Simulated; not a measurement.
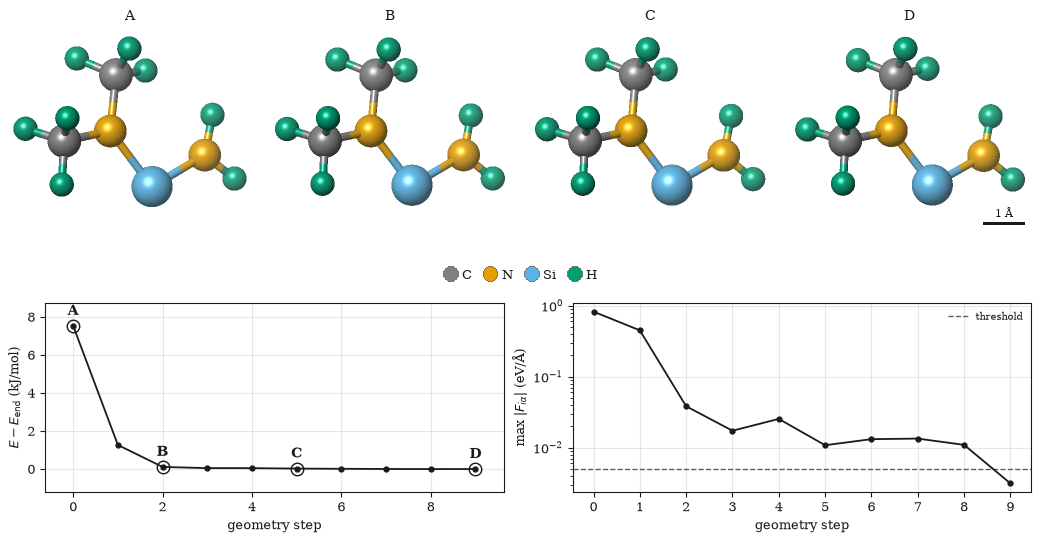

Frames of a relaxation of C$_{2}$H$_{8}$N$_{2}$Si, marked on the history of the run. A ball-and-stick model, seen at a tilt.

The start comes from PBE-D4/def2-SVP.

Computed with RKS PBE0-D4/def2-TZVP. Set-up: force threshold 0.005 eV/Å; at most 150 steps.

> What happens along the run?

The largest move after the best rigid fit is that of an H atom, 0.12 Å. Largest moves by element: H 0.12 Å, Si 0.05 Å, N 0.03 Å, C 0.02 Å. Some distances before and after: N–Si 1.765 → 1.725 Å, N–Si 1.746 → 1.718 Å, C–H 1.116 → 1.098 Å, H–N 1.025 → 1.008 Å. Over 9 geometry steps the energy falls by 7.53 kJ/mol. The largest force component goes from 0.83 to 0.0031 eV/Å. From step 0 to 2: an H atom moves most (0.05 Å), energy −7.41 kJ/mol. From step 2 to 5: H atoms move most (0.03 Å), energy −0.09 kJ/mol. From step 5 to 9: an H atom moves most (0.07 Å), energy −0.03 kJ/mol.

```tsv
step	E − E(0), kJ/mol	largest force component, eV/Å
0	0.00	0.8255
1	-6.26	0.4498
2	-7.41	0.0383
3	-7.48	0.0173
4	-7.48	0.0254
5	-7.50	0.0108
6	-7.51	0.0132
7	-7.52	0.0134
8	-7.53	0.0109
9	-7.53	0.0031
```

Time and hardware: a run of the PBE0-D4/def2-TZVP relaxation behind this (13 atoms in its input) took 41 s (wall time) on 4 threads of Arm Neoverse V1. The command was `dft run in.yaml --threads 4 --pin off --events-out ev --progress --plain --max-ram 10444MiB`. The host was shared, and the program was a development build.
